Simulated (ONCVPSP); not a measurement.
**How the debl of the s channel shapes an ONCV potential for He**

Aim: generate and test one potential in full, then change the debl of the s channel and see what happens to hardness, ghosts and transferability.

The numbers are computed with ONCVPSP 4.0.1 (PBE, scalar-relativistic, spin-unpolarised reference atom).

7 further runs of the same task are left out: 7 set aside as unsound or not needed.

### Step 1. The atom and the settings

The settings as typed:

* element: helium (He, Z = 2)
* type: optimised norm-conserving Vanderbilt (ONCV)
* frozen core: none
* valence charge: 2
* reference configuration: 1s1.75 (charge +0.25)
* partial waves: 1s: rc 0.75 bohr, ncon 5, nbas 9, qcut 14.5 1/bohr, 2 projectors, debl 1.7 Ha; p scattering state at 0.08 Ha: rc 0.70 bohr, ncon 4, nbas 8, qcut 10.7 1/bohr, 1 projector
* local potential: polynomial inside 0.55 bohr (lpopt 4, dvloc0 2 Ha)
* core correction: not asked for

The nodes and maxima of the atom's own shells, from an earlier all-electron run, set the scale for the radii.

All-electron outer shells of the reference configuration (PBE, scalar-relativistic, ld1.x):

```csv
shell,level (eV),outermost node (bohr),outermost maximum (bohr)
1s,-21.04,–,0.55
```

### Step 2. The first potential

Contents of He.dat:

```
# ATOM AND REFERENCE CONFIGURATION
# atsym  z   nc   nv     iexc    psfile
  He 2.00    0    1        4      upf
#
#   n    l    f
    1    0    1.75
#
# PSEUDOPOTENTIAL AND OPTIMIZATION
# lmax
    1
#
#   l,   rc,      ep,       ncon, nbas, qcut
    0    0.75    0.00    5    9   14.50
    1    0.70    0.08    4    8   10.70
#
# LOCAL POTENTIAL
# lloc, lpopt,  rc(5),   dvloc0
    4    4    0.55    2.00
#
# VANDERBILT-KLEINMAN-BYLANDER PROJECTORs
# l, nproj, debl
    0    2    1.70
    1    1    1.30
#
# MODEL CORE CHARGE
# icmod, fcfact, rcfact
    0    0.00    0.00
#
# LOG DERIVATIVE ANALYSIS
# epsh1, epsh2, depsh
   -2.00    5.00    0.02
#
# OUTPUT GRID
# rlmax, drl
    6.00    0.01
#
# TEST CONFIGURATIONS
# ncnf
    3
# nvcnf
#   n    l    f
    1
    1    0    2.00
#
    1
    1    0    1.00
#
    1
    1    0    1.50
#
```

Run with:

```
$ oncvpsp.x < He.dat > He.out
```

What the program wrote to He.out (without the consistency checks and plot data):

```text
ONCVPSP  (Optimized Norm-Conservinng Vanderbilt PSeudopotential)
scalar-relativistic version 4.0.1

#   n    l    f        energy (Ha)
    1    0    1.75    -7.7307241E-01

Reference configufation results
  iterations    29
  all-electron total energy (Ha)   -2.72435783D+00

Begin loop to  construct optimized pseudo wave functions
and semi-local pseudopoentials for all angular momenta

   Wellstate for l =  0  n =  2
     eigenvalue =   0.9269
     asymptotic potential =   1.4269
     half-point radius =  2.2441

Calculating optimized projector #   1

 for l=   0

    Fraction of norm inside rc  0.478345
    Optimizing pswf for qcut=  14.47 a_B^-1,  ecut= 104.72 Ha
    Residual kinetic energy error=  8.29D-06 Ha

    Energy error per electron        Cutoff
         Ha          eV             Ha
         0.01000     0.27211       42.34
         0.00100     0.02721       66.22
         0.00010     0.00272       85.58
         0.00001     0.00027      102.84

Calculating optimized projector #   2

 for l=   0

    Fraction of norm inside rc  0.115488
    Optimizing pswf for qcut=  14.47 a_B^-1,  ecut= 104.72 Ha
    Residual kinetic energy error=  4.30D-06 Ha

    Energy error per electron        Cutoff
         Ha          eV             Ha
         0.01000     0.27211       33.32
         0.00100     0.02721       59.09
         0.00010     0.00272       81.07
         0.00001     0.00027       97.93

   Wellstate for l =  1  n =  2
     eigenvalue =   0.0800
     asymptotic potential =   0.5800
     half-point radius =  8.6756

Calculating optimized projector #   1

 for l=   1

    Fraction of norm inside rc  0.002054
    Optimizing pswf for qcut=  10.71 a_B^-1,  ecut=  57.30 Ha
    Residual kinetic energy error=  5.07D-07 Ha

    Energy error per electron        Cutoff
         Ha          eV             Ha
         0.01000     0.27211        1.10
         0.00100     0.02721        4.78
         0.00010     0.00272       13.99
         0.00001     0.00027       31.45

Construct Vanderbilt / Kleinmman-Bylander projectors

B matrix Hermiticity error, ll=   0
   1   2    6.2795E-05

  Orthonormal projector coefficients -8.3193E+00 -2.0221E+00

Pseudoatom total energy   -2.721122

Diagnostic tests using Vanderbilt-Kleinman-Bylander pseudopotentials
  1 or more projectors used as specified by nproj input data

   l    rcore       rmatch      e in        delta e   norm test  slope test

   0   0.7525286   0.7753770  -0.7730724  -0.0000145   1.0000288   1.0000484
   0   0.7525286   0.7753770   0.9269276  -0.0000059   1.0000925   1.0000925

   1   0.7004018   0.7216675   0.0800000   0.0000217   1.0000007   1.0000007

 Testing for bound ghosts
   n   l    E NL Schr. Eq   E Basis Diag.   E Cutoff

   1   0       -0.773087       -0.701728    613.43

   2   1       -0.009971        1.465888    446.29

 Testing for highly-localized positive-energy ghosts
       l    <radius>/rc     E Basis Diag.   E Cutoff

Test configuration 0

   n   l     f        eae           eps        diff
   1   0  1.7500   -0.77307241   -0.77308687   -1.45D-05

    Total energies and differences
      AE_ref= -2.72435783D+00  AE_tst= -2.72435783D+00  dif=  0.00D+00
      PS_ref= -2.72112197D+00  PS_tst= -2.72112197D+00  dif= -9.77D-15
      PSP excitation error=  9.77D-15

Test configuration 1

   n   l     f        eae           eps        diff
   1   0  2.0000   -0.57930928   -0.57941957   -1.10D-04

    Total energies and differences
      AE_ref= -2.72435783D+00  AE_tst= -2.89307390D+00  dif= -1.69D-01
      PS_ref= -2.72112197D+00  PS_tst= -2.88985603D+00  dif= -1.69D-01
      PSP excitation error=  1.80D-05

Test configuration 2

   n   l     f        eae           eps        diff
   1   0  1.0000   -1.43799912   -1.43697891    1.02D-03

    Total energies and differences
      AE_ref= -2.72435783D+00  AE_tst= -1.90214675D+00  dif=  8.22D-01
      PS_ref= -2.72112197D+00  PS_tst= -1.89920019D+00  dif=  8.22D-01
      PSP excitation error=  2.89D-04

Test configuration 3

   n   l     f        eae           eps        diff
   1   0  1.5000   -0.98198678   -0.98180442    1.82D-04

    Total energies and differences
      AE_ref= -2.72435783D+00  AE_tst= -2.50527560D+00  dif=  2.19D-01
      PS_ref= -2.72112197D+00  PS_tst= -2.50205778D+00  dif=  2.19D-01
      PSP excitation error=  1.80D-05
```

Run time: 1.6 s. Hardware: 1 thread, shared host.

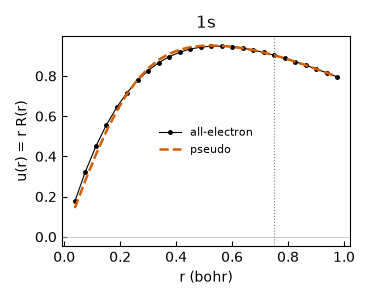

Bound waves of the atom and their pseudo partners (1s), with the matching radii dotted. The curves join 26 sampled radii.

### Step 3. The configuration tests of the same run

Energies count from the reference configuration 1s1.75; the error is all-electron less pseudo.

```tsv
valence configuration	charge	ΔE all-electron (eV)	error AE − PS (meV)
1s2	0	-4.591	+0.5
1s1	+1	22.373	+7.9
1s1.5	+0.5	5.962	+0.5
```

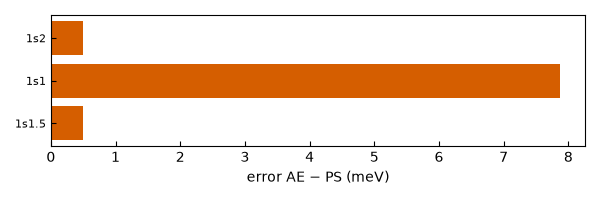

Error of the potential in each test configuration.

### Step 4. Logarithmic derivatives

Taken from the files of the generation run. The phase is arctan(r·R′/R) of the radial function R, unwrapped, with energies in Ha. A pole is an energy at which the radial function vanishes at the test radius. The pseudo phase is shifted by a multiple of π to meet the all-electron one at the reference energy. Levels narrower than the energy grid can be missing from the poles. The last column is the largest difference on the grid between −0.5 and +0.5 Ha.

| channel | radius (bohr) | reference (Ha) | poles AE | poles PS | window around the reference with phases within 0.05 rad (Ha) | largest difference near zero (rad) |
| --- | --- | --- | --- | --- | --- | --- |
| s | 0.76 | -0.77 | 3.05 | 3.05 | the whole range | 0.000 |
| p | 0.71 | 0.08 | none | none | the whole range | 0.000 |

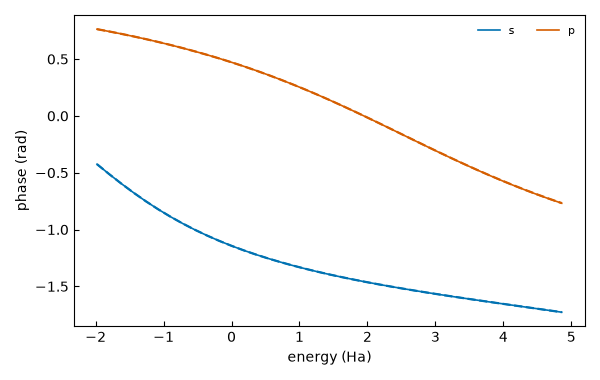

Phases by channel: all-electron solid, pseudo dashed.

### Step 5. Plane-wave cutoff and ghosts

From the same output: the cutoffs (Ha) at which the residual kinetic energy of the hardest occupied pseudo-wave falls to 1 and 0.1 mHa per electron are 66 Ha and 86 Ha.

The program's own ghost test: no bound ghost flagged; no localised positive-energy state flagged.

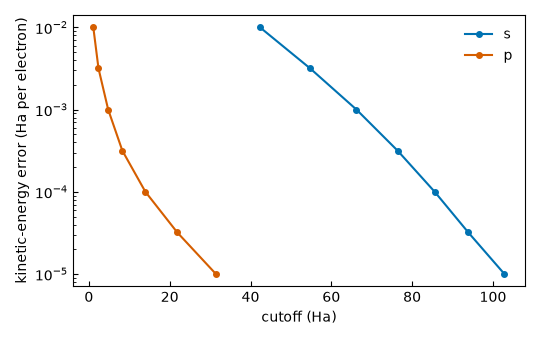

Convergence profile of the first projector's wave in each channel.

### Step 6. Changed: debl of the s channel (Ha) = 2.5

Edit He.dat of step 2 so:

```diff
@@ -21,3 +21,3 @@
 # l, nproj, debl
-    0    2    1.70
+    0    2    2.50
     1    1    1.30
```

Run with:

```
$ oncvpsp.x < He.dat > He.out
```

Output in He.out (without the consistency checks and plot data):

```text
ONCVPSP  (Optimized Norm-Conservinng Vanderbilt PSeudopotential)
scalar-relativistic version 4.0.1

[... all-electron levels as in step 2 ...]

Begin loop to  construct optimized pseudo wave functions
and semi-local pseudopoentials for all angular momenta

   Wellstate for l =  0  n =  3
     eigenvalue =   1.7269
     asymptotic potential =   2.2269
     half-point radius =  3.2416

Calculating optimized projector #   1

 for l=   0

    Fraction of norm inside rc  0.478345
    Optimizing pswf for qcut=  14.47 a_B^-1,  ecut= 104.72 Ha
    Residual kinetic energy error=  8.29D-06 Ha

    Energy error per electron        Cutoff
         Ha          eV             Ha
         0.01000     0.27211       42.34
         0.00100     0.02721       66.22
         0.00010     0.00272       85.58
         0.00001     0.00027      102.84

Calculating optimized projector #   2

 for l=   0

    Fraction of norm inside rc  0.059684
    Optimizing pswf for qcut=  14.47 a_B^-1,  ecut= 104.72 Ha
    Residual kinetic energy error=  3.43D-06 Ha

    Energy error per electron        Cutoff
         Ha          eV             Ha
         0.01000     0.27211       28.90
         0.00100     0.02721       55.13
         0.00010     0.00272       78.30
         0.00001     0.00027       96.75

   Wellstate for l =  1  n =  2
     eigenvalue =   0.0800
     asymptotic potential =   0.5800
     half-point radius =  8.6756

Calculating optimized projector #   1

 for l=   1

    Fraction of norm inside rc  0.002054
    Optimizing pswf for qcut=  10.71 a_B^-1,  ecut=  57.30 Ha
    Residual kinetic energy error=  5.07D-07 Ha

    Energy error per electron        Cutoff
         Ha          eV             Ha
         0.01000     0.27211        1.10
         0.00100     0.02721        4.78
         0.00010     0.00272       13.99
         0.00001     0.00027       31.45

Construct Vanderbilt / Kleinmman-Bylander projectors

B matrix Hermiticity error, ll=   0
   1   2   -7.6441E-05

  Orthonormal projector coefficients -8.2275E+00 -1.9062E+00

Pseudoatom total energy   -2.721129

Diagnostic tests using Vanderbilt-Kleinman-Bylander pseudopotentials
  1 or more projectors used as specified by nproj input data

   l    rcore       rmatch      e in        delta e   norm test  slope test

   0   0.7525286   0.7753770  -0.7730724  -0.0000147   1.0000310   1.0000499
   0   0.7525286   0.7753770   1.7269276  -0.0000071   1.0001159   1.0001159

   1   0.7004018   0.7216675   0.0800000   0.0000217   1.0000007   1.0000007

 Testing for bound ghosts
   n   l    E NL Schr. Eq   E Basis Diag.   E Cutoff

   1   0       -0.773087       -0.701729    613.43

   2   1       -0.009971        1.465888    446.29

 Testing for highly-localized positive-energy ghosts
       l    <radius>/rc     E Basis Diag.   E Cutoff

Test configuration 0

   n   l     f        eae           eps        diff
   1   0  1.7500   -0.77307241   -0.77308710   -1.47D-05

    Total energies and differences
      AE_ref= -2.72435783D+00  AE_tst= -2.72435783D+00  dif=  0.00D+00
      PS_ref= -2.72112866D+00  PS_tst= -2.72112866D+00  dif=  1.82D-14
      PSP excitation error= -1.82D-14

Test configuration 1

   n   l     f        eae           eps        diff
   1   0  2.0000   -0.57930928   -0.57941940   -1.10D-04

    Total energies and differences
      AE_ref= -2.72435783D+00  AE_tst= -2.89307390D+00  dif= -1.69D-01
      PS_ref= -2.72112866D+00  PS_tst= -2.88986272D+00  dif= -1.69D-01
      PSP excitation error=  1.80D-05

Test configuration 2

   n   l     f        eae           eps        diff
   1   0  1.0000   -1.43799912   -1.43698172    1.02D-03

    Total energies and differences
      AE_ref= -2.72435783D+00  AE_tst= -1.90214675D+00  dif=  8.22D-01
      PS_ref= -2.72112866D+00  PS_tst= -1.89920588D+00  dif=  8.22D-01
      PSP excitation error=  2.88D-04

Test configuration 3

   n   l     f        eae           eps        diff
   1   0  1.5000   -0.98198678   -0.98180527    1.82D-04

    Total energies and differences
      AE_ref= -2.72435783D+00  AE_tst= -2.50527560D+00  dif=  2.19D-01
      PS_ref= -2.72112866D+00  PS_tst= -2.50206434D+00  dif=  2.19D-01
      PSP excitation error=  1.79D-05
```

Wall time 1.6 s (1 thread, shared host).

The tests as a table, with energies relative to 1s1.75.

| valence configuration | charge | ΔE all-electron (eV) | error AE − PS (meV) |
| --- | --- | --- | --- |
| 1s2 | 0 | -4.591 | +0.5 |
| 1s1 | +1 | 22.373 | +7.8 |
| 1s1.5 | +0.5 | 5.962 | +0.5 |

With this change the loose cutoff stays at 66 Ha, the largest test error goes from +7.9 to +7.8 meV and there is no bound ghost.

### Step 7. Now with debl of the s channel (Ha) = 5.1

Edit He.dat of step 6 so:

```diff
@@ -21,3 +21,3 @@
 # l, nproj, debl
-    0    2    2.50
+    0    2    5.10
     1    1    1.30
```

Run with:

```
$ oncvpsp.x < He.dat > He.out
```

What the program wrote to He.out (without the consistency checks and plot data):

```text
ONCVPSP  (Optimized Norm-Conservinng Vanderbilt PSeudopotential)
scalar-relativistic version 4.0.1

[... all-electron levels as in step 2 ...]

Begin loop to  construct optimized pseudo wave functions
and semi-local pseudopoentials for all angular momenta

   Wellstate for l =  0  n =  3
     eigenvalue =   4.3269
     asymptotic potential =   4.8269
     half-point radius =  1.9637

Calculating optimized projector #   1

 for l=   0

    Fraction of norm inside rc  0.478345
    Optimizing pswf for qcut=  14.47 a_B^-1,  ecut= 104.72 Ha
    Residual kinetic energy error=  8.29D-06 Ha

    Energy error per electron        Cutoff
         Ha          eV             Ha
         0.01000     0.27211       42.34
         0.00100     0.02721       66.22
         0.00010     0.00272       85.58
         0.00001     0.00027      102.84

Calculating optimized projector #   2

 for l=   0

    Fraction of norm inside rc  0.059419
    Optimizing pswf for qcut=  14.47 a_B^-1,  ecut= 104.72 Ha
    Residual kinetic energy error=  1.11D-05 Ha

    Energy error per electron        Cutoff
         Ha          eV             Ha
         0.01000     0.27211       37.52
         0.00100     0.02721       63.76
         0.00010     0.00272       86.38
         0.00001     0.00027      105.95

   Wellstate for l =  1  n =  2
     eigenvalue =   0.0800
     asymptotic potential =   0.5800
     half-point radius =  8.6756

Calculating optimized projector #   1

 for l=   1

    Fraction of norm inside rc  0.002054
    Optimizing pswf for qcut=  10.71 a_B^-1,  ecut=  57.30 Ha
    Residual kinetic energy error=  5.07D-07 Ha

    Energy error per electron        Cutoff
         Ha          eV             Ha
         0.01000     0.27211        1.10
         0.00100     0.02721        4.78
         0.00010     0.00272       13.99
         0.00001     0.00027       31.45

Construct Vanderbilt / Kleinmman-Bylander projectors

B matrix Hermiticity error, ll=   0
   1   2   -2.0393E-04

  Orthonormal projector coefficients -8.1883E+00 -1.8343E+00

Pseudoatom total energy   -2.721138

Diagnostic tests using Vanderbilt-Kleinman-Bylander pseudopotentials
  1 or more projectors used as specified by nproj input data

   l    rcore       rmatch      e in        delta e   norm test  slope test

   0   0.7525286   0.7753770  -0.7730724  -0.0000150   1.0000339   1.0000519
   0   0.7525286   0.7753770   4.3269276  -0.0000003   1.0001748   1.0001748

   1   0.7004018   0.7216675   0.0800000   0.0000217   1.0000007   1.0000007

 Testing for bound ghosts
   n   l    E NL Schr. Eq   E Basis Diag.   E Cutoff

   1   0       -0.773087       -0.701730    613.43

   2   1       -0.009971        1.465888    446.29

 Testing for highly-localized positive-energy ghosts
       l    <radius>/rc     E Basis Diag.   E Cutoff

Test configuration 0

   n   l     f        eae           eps        diff
   1   0  1.7500   -0.77307241   -0.77308745   -1.50D-05

    Total energies and differences
      AE_ref= -2.72435783D+00  AE_tst= -2.72435783D+00  dif=  0.00D+00
      PS_ref= -2.72113825D+00  PS_tst= -2.72113825D+00  dif=  1.78D-14
      PSP excitation error= -1.78D-14

Test configuration 1

   n   l     f        eae           eps        diff
   1   0  2.0000   -0.57930928   -0.57941925   -1.10D-04

    Total energies and differences
      AE_ref= -2.72435783D+00  AE_tst= -2.89307390D+00  dif= -1.69D-01
      PS_ref= -2.72113825D+00  PS_tst= -2.88987234D+00  dif= -1.69D-01
      PSP excitation error=  1.80D-05

Test configuration 2

   n   l     f        eae           eps        diff
   1   0  1.0000   -1.43799912   -1.43698541    1.01D-03

    Total energies and differences
      AE_ref= -2.72435783D+00  AE_tst= -1.90214675D+00  dif=  8.22D-01
      PS_ref= -2.72113825D+00  PS_tst= -1.89921417D+00  dif=  8.22D-01
      PSP excitation error=  2.87D-04

Test configuration 3

   n   l     f        eae           eps        diff
   1   0  1.5000   -0.98198678   -0.98180637    1.80D-04

    Total energies and differences
      AE_ref= -2.72435783D+00  AE_tst= -2.50527560D+00  dif=  2.19D-01
      PS_ref= -2.72113825D+00  PS_tst= -2.50207376D+00  dif=  2.19D-01
      PSP excitation error=  1.77D-05
```

It took 1.6 s on 1 thread, shared host.

Excitation and ionisation energies from 1s1.75, with the error of the potential.

| valence configuration | charge | ΔE all-electron (eV) | error AE − PS (meV) |
| --- | --- | --- | --- |
| 1s2 | 0 | -4.591 | +0.5 |
| 1s1 | +1 | 22.374 | +7.8 |
| 1s1.5 | +0.5 | 5.962 | +0.5 |

Compared with the first run, the loose cutoff stays at 66 Ha, the largest test error goes from +7.9 to +7.8 meV and there is no bound ghost.

### Step 8. All runs side by side

Cutoffs, loose and tight: the cutoffs (Ha) at which the residual kinetic energy of the hardest occupied pseudo-wave falls to 1 and 0.1 mHa per electron; empty and scattering waves don't count. The number of plane waves in a given cell goes as the cutoff to the power 3/2; it is given for the loose cutoff, relative to the first potential. Test errors are all-electron less pseudo. The phase difference is the largest within 0.5 Ha of zero, over the channels with partial waves. 1 further runs were made in the same way; their inputs and logs are not shown.

| debl of the s channel (Ha) | outcome | cutoff, loose | cutoff, tight | plane waves, relative | bound ghosts | largest test error (meV) | phase difference near zero (rad) |
| --- | --- | --- | --- | --- | --- | --- | --- |
| 1.7 (first) | generated | 66 Ha | 86 Ha | 1.00 | none | +7.9 | 0.000 |
| 2.5 | generated | 66 Ha | 86 Ha | 1.00 | none | +7.8 | 0.000 |
| 3.25 | generated | 66 Ha | 86 Ha | 1.00 | none | +7.8 | 0.000 |
| 5.1 | generated | 66 Ha | 86 Ha | 1.00 | none | +7.8 | 0.000 |

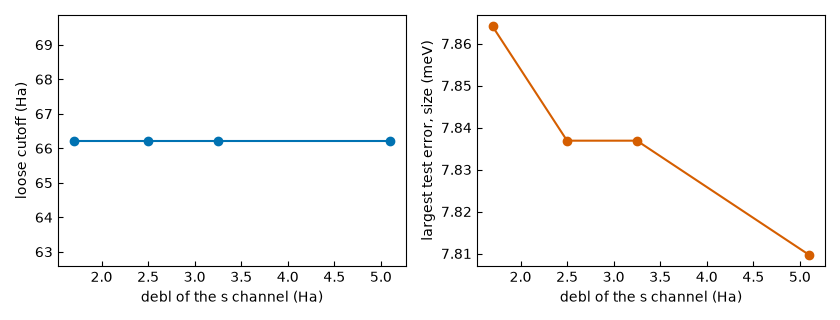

The series at a glance.

What this shows: Over this range the loose cutoff stays at 66 Ha. Over this range the largest test error hardly moves (7.8 meV to 7.9 meV).

The first potential by itself. The worst unpolarised test, 1s1, is off by 7.9 meV on 22.4 eV; by total energies transferability rates as good. It counts as very hard, with 66 Ha needed at the looser tolerance. The program's ghost test flags no bound state.
